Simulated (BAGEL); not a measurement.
**CHBr2 (SMILES Br[CH]Br) at UHF/6-31G(d) (density fitting with qzvpp-jkfit, spherical functions)**

Aim: the vertical doublet–quartet gap of CHBr2 at UHF/6-31G* (density fitting with qzvpp-jkfit, spherical functions), from 2 runs. 

The results are computed with BAGEL 1.2.2.

2 further runs of the same task are left out: 2 set aside as unsound or not needed. Runs told in other sessions of the task aren't counted.

### 1 Starting point

CHBr2: 4 atoms, total charge 0, spin state doublet. As SMILES, `Br[CH]Br`. The shape is that of a PBE0-D4/def2-TZVP optimisation.

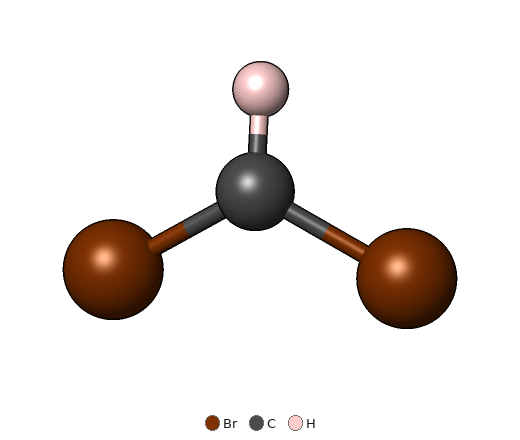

The structure, seen from a chosen angle (bromine brown, carbon dark grey, hydrogen pink).

### 2 The energy at UHF/6-31G(d) (density fitting with qzvpp-jkfit, spherical functions)

The input, job.json:

```json
{ "bagel": [

{
  "title": "molecule",
  "basis": "6-31gs.json",
  "df_basis": "qzvpp-jkfit",
  "angstrom": true,
  "geometry": [
    { "atom": "Br", "xyz": [      -1.599500,       0.049200,      -0.696700 ] },
    { "atom": "C", "xyz": [       0.060100,       0.188200,       0.102300 ] },
    { "atom": "Br", "xyz": [       0.905000,      -1.305100,       0.786800 ] },
    { "atom": "H", "xyz": [       0.689800,       1.007400,      -0.212900 ] }
  ]
},

{ "title": "uhf", "nopen": 1 },

{ "title": "print", "file": "orbitals.molden", "orbitals": true }

]}
```

The basis set 6-31G* is read from a file made from the Basis Set Exchange's data (not shown).

Run with:

```console
$ BAGEL_NUM_THREADS=1 BAGEL job.json > job.out
```

Log:

```text
* using 1 threads per process

  ===============================================================
  ===============================================================

  *** Geometry ***

  { "atom" : "Br", "xyz" : [     -3.022617,      0.092975,     -1.316572 ] },
  { "atom" : "C", "xyz" : [      0.113573,      0.355646,      0.193319 ] },
  { "atom" : "Br", "xyz" : [      1.710202,     -2.466282,      1.486837 ] },
  { "atom" : "H", "xyz" : [      1.303533,      1.903710,     -0.402323 ] },

  Number of auxiliary basis functions:      625

  Since a DF basis is specified, we compute 2- and 3-index integrals:
    o Being stored without compression. Storage requirement is 0.032 GB

  Number of basis functions:       80
  Number of electrons      :       77

    * METHOD: MOLECULE                             0.36

  *** Open-shell HF ***

  === Nuclear Repulsion ===
   339.8205296814

      * DIIS with orbital gradients will be used.

  === UHF iteration (6-31gs.json) ===
      0      -5182.54569473          0.01346030           0.26
      1      -5182.58185849          0.00664034           0.24
      2      -5182.58991812          0.00424920           0.24
      3      -5182.59307972          0.00100302           0.24
      4      -5182.59436874          0.00029717           0.24
      5      -5182.59459083          0.00014800           0.24
      6      -5182.59468526          0.00006196           0.24
      7      -5182.59471325          0.00003691           0.23
      8      -5182.59472528          0.00001558           0.24
      9      -5182.59472753          0.00000636           0.23
     10      -5182.59472770          0.00000220           0.24
     11      -5182.59472773          0.00000091           0.24
     12      -5182.59472774          0.00000041           0.23
     13      -5182.59472774          0.00000020           0.24
     14      -5182.59472774          0.00000012           0.24
     15      -5182.59472774          0.00000007           0.23
     16      -5182.59472774          0.00000004           0.23
     17      -5182.59472774          0.00000001           0.24
     18      -5182.59472774          0.00000000           0.23
    * SCF iteration converged.

    * S^2 (UHF) is 0.7704

    * Permanent dipole moment:
           (   -0.244656,    -0.332401,     0.109832) a.u.

    * METHOD: UHF                                  4.78

    * METHOD: PRINT                                0.02

  ===============================================================
```

Run time: 5.4 s. Hardware: 1 thread of AMD EPYC 9B14 (Zen 4), shared host; peak memory 0.16 GiB.

### 3 The quartet, same level

The input, input.json:

```json
{ "bagel": [

{
  "title": "molecule",
  "basis": "6-31gs.json",
  "df_basis": "qzvpp-jkfit",
  "angstrom": "true",
  "geometry": [
    { "atom": "Br", "xyz": [      -1.599500,       0.049200,      -0.696700 ] },
    { "atom": "C", "xyz": [       0.060100,       0.188200,       0.102300 ] },
    { "atom": "Br", "xyz": [       0.905000,      -1.305100,       0.786800 ] },
    { "atom": "H", "xyz": [       0.689800,       1.007400,      -0.212900 ] }
  ]
},

{ "title": "uhf", "charge": 0, "nopen": 3 },

{ "title": "print", "file": "orbitals.molden", "orbitals": "true" }

]}
```

The basis set 6-31G* is read from a file made from the Basis Set Exchange's data (not shown).

Run with:

```console
$ BAGEL_NUM_THREADS=1 BAGEL input.json > input.out
```

Log:

```text
* using 1 threads per process

  ===============================================================
  ===============================================================

  *** Geometry ***

  { "atom" : "Br", "xyz" : [     -3.022617,      0.092975,     -1.316572 ] },
  { "atom" : "C", "xyz" : [      0.113573,      0.355646,      0.193319 ] },
  { "atom" : "Br", "xyz" : [      1.710202,     -2.466282,      1.486837 ] },
  { "atom" : "H", "xyz" : [      1.303533,      1.903710,     -0.402323 ] },

  Number of auxiliary basis functions:      625

  Since a DF basis is specified, we compute 2- and 3-index integrals:
    o Being stored without compression. Storage requirement is 0.032 GB

  Number of basis functions:       80
  Number of electrons      :       77

    * METHOD: MOLECULE                             0.36

  *** Open-shell HF ***

  === Nuclear Repulsion ===
   339.8205296814

      * DIIS with orbital gradients will be used.

  === UHF iteration (6-31gs.json) ===
      0      -5182.32204113          0.00957418           0.25
      1      -5182.35901910          0.00334236           0.24
      2      -5182.36573013          0.00175644           0.24
      3      -5182.36725031          0.00076106           0.24
      4      -5182.36800470          0.00025025           0.24
      5      -5182.36810324          0.00011429           0.24
      6      -5182.36814302          0.00006736           0.24
      7      -5182.36816117          0.00005728           0.24
      8      -5182.36818541          0.00004878           0.23
      9      -5182.36820407          0.00004395           0.24
     10      -5182.36823410          0.00003713           0.24
     11      -5182.36826076          0.00002944           0.23
     12      -5182.36827657          0.00002582           0.23
     13      -5182.36828112          0.00002605           0.24
     14      -5182.36828139          0.00002635           0.24
     15      -5182.36828045          0.00002287           0.24
     16      -5182.36828389          0.00001530           0.23
     17      -5182.36828673          0.00000678           0.22
     18      -5182.36828689          0.00000243           0.23
     19      -5182.36828695          0.00000178           0.23
     20      -5182.36828697          0.00000152           0.23
     21      -5182.36828699          0.00000143           0.22
     22      -5182.36828699          0.00000139           0.23
     23      -5182.36828699          0.00000145           0.23
     24      -5182.36828698          0.00000127           0.24
     25      -5182.36828699          0.00000116           0.23
     26      -5182.36828700          0.00000093           0.24
     27      -5182.36828703          0.00000057           0.24
     28      -5182.36828704          0.00000030           0.23
     29      -5182.36828704          0.00000019           0.23
     30      -5182.36828704          0.00000012           0.23
     31      -5182.36828704          0.00000010           0.23
     32      -5182.36828704          0.00000008           0.23
     33      -5182.36828704          0.00000005           0.23
     34      -5182.36828704          0.00000005           0.23
     35      -5182.36828704          0.00000005           0.23
     36      -5182.36828704          0.00000005           0.23
     37      -5182.36828704          0.00000005           0.23
     38      -5182.36828704          0.00000005           0.23
     39      -5182.36828704          0.00000005           0.23
     40      -5182.36828704          0.00000005           0.23
     41      -5182.36828704          0.00000005           0.23
     42      -5182.36828704          0.00000004           0.23
     43      -5182.36828704          0.00000004           0.23
     44      -5182.36828704          0.00000003           0.23
     45      -5182.36828704          0.00000004           0.23
     46      -5182.36828704          0.00000003           0.23
     47      -5182.36828704          0.00000001           0.24
     48      -5182.36828704          0.00000001           0.23
    * SCF iteration converged.

    * S^2 (UHF) is 3.7779

    * Permanent dipole moment:
           (   -0.262648,    -0.420992,     0.060778) a.u.

    * METHOD: UHF                                 11.67

    * METHOD: PRINT                                0.02

  ===============================================================
```

Wall time 12 s (1 thread of AMD EPYC 9B14 (Zen 4), shared host); peak memory 0.16 GiB.

### 4 Results

At UHF/6-31G* (density fitting with qzvpp-jkfit, spherical functions):

```
                                        quantity           value
                           doublet: total energy  -5182.59473 Eh
                          doublet: dipole moment          1.09 D
                                   doublet: ⟨S²⟩           0.770
                           quartet: total energy  -5182.36829 Eh
                          quartet: dipole moment          1.27 D
                                   quartet: ⟨S²⟩           3.778
vertical energy of the quartet above the doublet        6.162 eV
```

**Reading.** At this shape the quartet lies 6.16 eV (595 kJ/mol) above the doublet.
